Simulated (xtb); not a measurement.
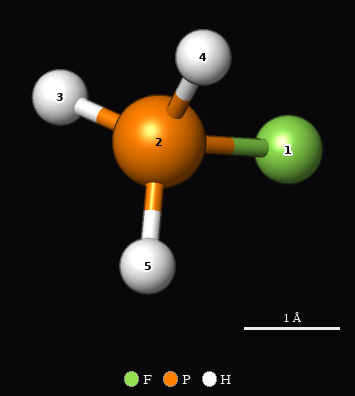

*The input geometry (ball-and-stick view, seen at a tilt; atoms are numbered from 1 in the order of the input).*

## PH3F (charge +1): energy and gradient calculation

The run: energy and gradient calculation of PH3F, charge +1, SMILES F[PH3+]. Method and program: GFN2-xTB (xtb 6.7.1).

A bond length was changed on purpose from its optimised value.

Input (geom.xyz)
```
5

F     -1.58873     0.29132     0.39687
P      0.12259    -0.02238    -0.03068
H      0.03818    -0.42862    -1.34937
H      0.48613    -1.00829     0.86813
H      0.71859     1.20889     0.17083
```

Launched with:
```bash
xtb --gfn 2 --grad --chrg 1 --uhf 0 -- geom.xyz > geom.out
```

What the program printed
```
* xtb version 6.7.1
   ID    Z sym.   atoms
    1    9 F      1
    2   15 P      2
    3    1 H      3-5

           -------------------------------------------------
          |                Calculation Setup                |
           -------------------------------------------------

          program call               : xtb --gfn 2 --grad --chrg 1 --uhf 0 -- geom.xyz
          coordinate file            : geom.xyz
          omp threads                :                     1

           -------------------------------------------------
          |                 G F N 2 - x T B                 |
           -------------------------------------------------

      * Hamiltonian:
        H0-scaling (s, p, d)           1.850000    2.230000    2.230000
        zeta-weighting                 0.500000
      * Dispersion:
        s8                             2.700000
        a1                             0.520000
        a2                             5.000000
        s9                             5.000000
      * Repulsion:
        kExp                           1.500000    1.000000
        rExp                           1.000000
      * Coulomb:
        alpha                          2.000000
        third order                    shell-resolved
        anisotropic                    true
        a3                             3.000000
        a5                             4.000000
        cn-shift                       1.200000
        cn-exp                         4.000000
        max-rad                        5.000000

          ...................................................
          :                      SETUP                      :
          :.................................................:
          :  # basis functions                  17          :
          :  # atomic orbitals                  16          :
          :  # shells                            8          :
          :  # electrons                        14          :
          :  max. iterations                   250          :
          :  Hamiltonian                  GFN2-xTB          :
          :  restarted?                      false          :
          :  GBSA solvation                  false          :
          :  PC potential                    false          :
          :  electronic temp.          300.0000000     K    :
          :  accuracy                    1.0000000          :
          :  -> integral cutoff          0.2500000E+02      :
          :  -> integral neglect         0.1000000E-07      :
          :  -> SCF convergence          0.1000000E-05 Eh   :
          :  -> wf. convergence          0.1000000E-03 e    :
          :  Broyden damping             0.4000000          :
          :  net charge                          1          :
          :  unpaired electrons                  0          :
          ...................................................

 iter      E             dE          RMSdq      gap      omega  full diag
   1     -8.3046190 -0.830462E+01  0.883E+00    6.63       0.0  T
   2     -8.3365262 -0.319072E-01  0.287E+00    6.15       1.0  T
   3     -8.3403831 -0.385686E-02  0.143E+00    5.68       1.0  T
   4     -8.3404825 -0.993970E-04  0.361E-01    5.73       1.0  T
   5     -8.3405244 -0.418662E-04  0.211E-01    5.62       1.0  T
   6     -8.3405585 -0.341086E-04  0.614E-02    5.68       1.0  T
   7     -8.3405597 -0.128640E-05  0.119E-02    5.67       3.8  T
   8     -8.3405598 -0.634072E-07  0.357E-03    5.67      12.5  T
   9     -8.3405598 -0.892860E-08  0.641E-04    5.67      69.7  T
  10     -8.3405598 -0.434143E-09  0.313E-04    5.67     142.8  T

   *** convergence criteria satisfied after 10 iterations ***

         #    Occupation            Energy/Eh            Energy/eV
      -------------------------------------------------------------
         1        2.0000           -1.0240529             -27.8659
         2        2.0000           -0.9266634             -25.2158
         3        2.0000           -0.7639582             -20.7884
         4        2.0000           -0.7639301             -20.7876
         5        2.0000           -0.7558122             -20.5667
         6        2.0000           -0.7117957             -19.3689
         7        2.0000           -0.7117899             -19.3688 (HOMO)
         8                         -0.5035242             -13.7016 (LUMO)
         9                         -0.4182627             -11.3815
        10                         -0.4181764             -11.3792
        11                         -0.2624511              -7.1417
        12                         -0.2241881              -6.1005
       ...                                ...                  ...
        16                          0.6064014              16.5010
      -------------------------------------------------------------
                  HL-Gap            0.2082657 Eh            5.6672 eV
             Fermi-level           -0.6076571 Eh          -16.5352 eV

 SCC (total)                   0 d,  0 h,  0 min,  0.001 sec
 SCC setup                      ...        0 min,  0.000 sec (  3.158%)
 Dispersion                     ...        0 min,  0.000 sec (  1.066%)
 classical contributions        ...        0 min,  0.000 sec (  0.570%)
 integral evaluation            ...        0 min,  0.000 sec ( 15.350%)
 iterations                     ...        0 min,  0.001 sec ( 54.820%)
 molecular gradient             ...        0 min,  0.000 sec ( 20.740%)
 printout                       ...        0 min,  0.000 sec (  3.924%)

         :::::::::::::::::::::::::::::::::::::::::::::::::::::
         ::                     SUMMARY                     ::
         :::::::::::::::::::::::::::::::::::::::::::::::::::::
         :: total energy              -8.309054348611 Eh    ::
         :: gradient norm              0.105897632673 Eh/a0 ::
         :: HOMO-LUMO gap              5.667198365509 eV    ::
         ::.................................................::
         :: SCC energy                -8.340559754112 Eh    ::
         :: -> isotropic ES            0.156621700245 Eh    ::
         :: -> anisotropic ES         -0.010909357584 Eh    ::
         :: -> anisotropic XC          0.003561272315 Eh    ::
         :: -> dispersion             -0.000981861540 Eh    ::
         :: repulsion energy           0.031505405501 Eh    ::
         :: add. restraining           0.000000000000 Eh    ::
         :: total charge               1.000000000000 e     ::
         :::::::::::::::::::::::::::::::::::::::::::::::::::::

           -------------------------------------------------
          |                Property Printout                |
           -------------------------------------------------

    * Orbital Energies and Occupations

         #    Occupation            Energy/Eh            Energy/eV
      -------------------------------------------------------------
         1        2.0000           -1.0240529             -27.8659
         2        2.0000           -0.9266634             -25.2158
         3        2.0000           -0.7639582             -20.7884
         4        2.0000           -0.7639301             -20.7876
         5        2.0000           -0.7558122             -20.5667
         6        2.0000           -0.7117957             -19.3689
         7        2.0000           -0.7117899             -19.3688 (HOMO)
         8                         -0.5035242             -13.7016 (LUMO)
         9                         -0.4182627             -11.3815
        10                         -0.4181764             -11.3792
        11                         -0.2624511              -7.1417
        12                         -0.2241881              -6.1005
        13                         -0.2241602              -6.0997
        14                          0.5810201              15.8104
        15                          0.6058365              16.4856
        16                          0.6064014              16.5010
      -------------------------------------------------------------
                  HL-Gap            0.2082657 Eh            5.6672 eV
             Fermi-level           -0.6076571 Eh          -16.5352 eV

     #   Z          covCN         q      C6AA      α(0)
     1   9 F        0.735    -0.197    11.208     3.954
     2  15 P        3.667     0.675   133.593    20.763
     3   1 H        0.977     0.174     1.237     1.738
     4   1 H        0.977     0.174     1.237     1.738
     5   1 H        0.977     0.174     1.237     1.738

 Mol. C6AA /au·bohr⁶  :        325.103058
 Mol. C8AA /au·bohr⁸  :      12209.330076
 Mol. α(0) /au        :         29.930832

Wiberg/Mayer (AO) data.
largest (>0.10) Wiberg bond orders for each atom

 ---------------------------------------------------------------------------
     #   Z sym  total        # sym  WBO       # sym  WBO       # sym  WBO
 ---------------------------------------------------------------------------
     1   9 F    1.239 --     2 P    1.188
     2  15 P    3.867 --     1 F    1.188     3 H    0.893     4 H    0.893
                             5 H    0.893
     3   1 H    0.970 --     2 P    0.893
     4   1 H    0.970 --     2 P    0.893
     5   1 H    0.970 --     2 P    0.893
 ---------------------------------------------------------------------------

Topologies differ in total number of bonds
Writing topology from bond orders to xtbtopo.mol

molecular dipole:
                 x           y           z       tot (Debye)
 q only:        1.156      -0.212      -0.289
   full:        1.339      -0.245      -0.335       3.564
molecular quadrupole (traceless):
                xx          xy          yy          xz          yz          zz
 q only:       -2.820       0.816       1.475       1.110      -0.203       1.345
  q+dip:       -4.055       1.173       2.121       1.597      -0.293       1.934
   full:       -3.857       1.115       2.017       1.518      -0.278       1.840

           -------------------------------------------------
          | TOTAL ENERGY               -8.309054348611 Eh   |
          | GRADIENT NORM               0.105897632673 Eh/α |
          | HOMO-LUMO GAP               5.667198365509 eV   |
           -------------------------------------------------

------------------------------------------------------------------------
------------------------------------------------------------------------
 total:
 *  cpu-time:     0 d,  0 h,  0 min,  0.006 sec
 * ratio c/w:     1.000 speedup
 SCF:
 *  cpu-time:     0 d,  0 h,  0 min,  0.001 sec
 * ratio c/w:     0.999 speedup
```

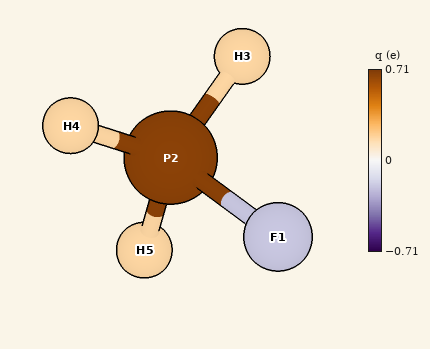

*Mulliken charges, as the colour of each atom (ball-and-stick view, seen at a tilt; atoms are numbered from 1 in the order of the input).*

By element: F −0.20, P +0.67 and H +0.17 e.

Summary

```tsv
quantity	value
outcome	converged
electrons treated	14
total energy	−8.309054 hartree
dispersion energy	−0.000982 hartree
basis functions	17
largest force	4.051 eV/Å
HOMO	−19.37 eV
LUMO	−13.70 eV
hardware	1 thread of Intel Xeon (Granite Rapids), 128 GiB of memory available, shared host
peak memory	0.064 GiB
```
